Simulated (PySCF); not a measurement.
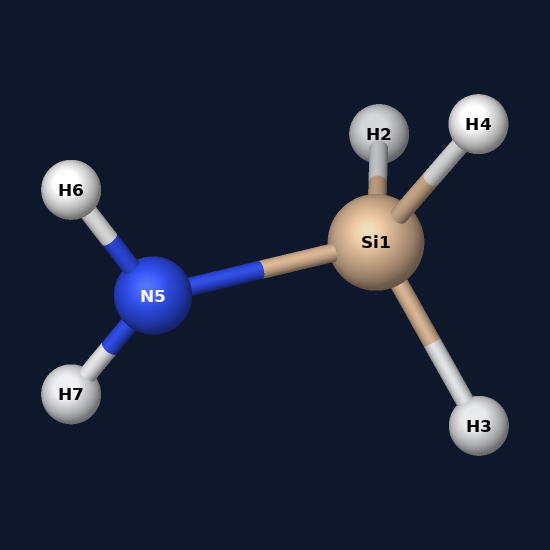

The geometry was computed by an optimisation with PBE0-D4/def2-TZVP. No frequency run is at hand to confirm it as a minimum.

Give these bond angles: H2–Si1–H3, H2–Si1–N5, H3–Si1–H4, H3–Si1–N5, Si1–N5–H6, H6–N5–H7.

```json
{"angle": "H2–Si1–H3", "degrees": "107.3"}
{"angle": "H2–Si1–N5", "degrees": "116.0"}
{"angle": "H3–Si1–H4", "degrees": "110.5"}
{"angle": "H3–Si1–N5", "degrees": "107.9"}
{"angle": "Si1–N5–H6", "degrees": "119.5"}
{"angle": "H6–N5–H7", "degrees": "110.6"}
```

Run time: the PBE0-D4/def2-TZVP relaxation behind this (7 atoms in its input) needed 6.5 s of wall time on 4 threads of Arm Neoverse V2. The host was shared with other jobs, which can slow a run.
